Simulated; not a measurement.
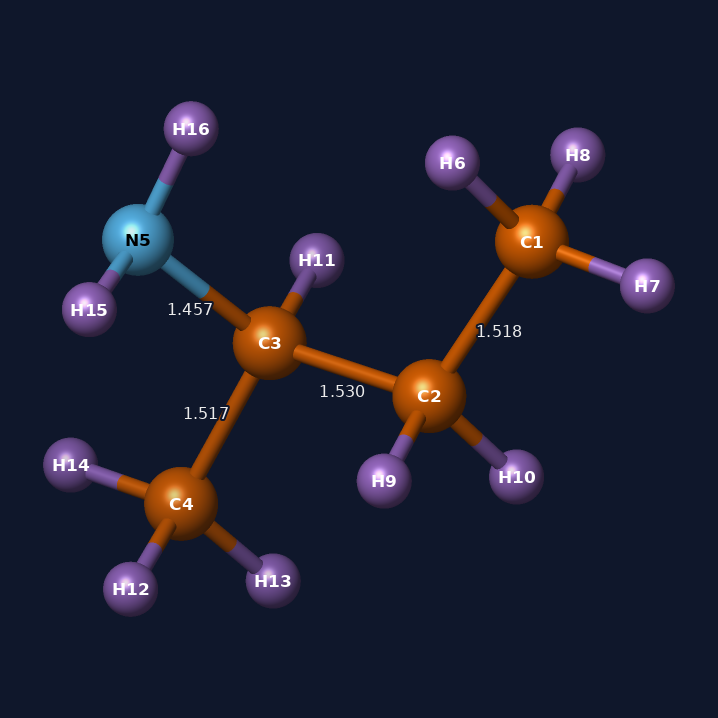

The numbers beside the sticks are distances in Å. Sticks don't show bond order. Computed geometry: PBE0-D4/def2-TZVP optimisation.

Which of the marked bonds are single, double, triple or aromatic?

C1–C2 single; C2–C3 single; C3–C4 single; C3–N5 single.

Give the structure as SMILES.

CC[C@@H](C)N

Timing: a run of the PBE0-D4/def2-TZVP relaxation behind this (16 atoms in its input) took 31 s of wall time on 4 threads of Intel Xeon Platinum 8375C. The host was shared with other jobs. The program was a development build.
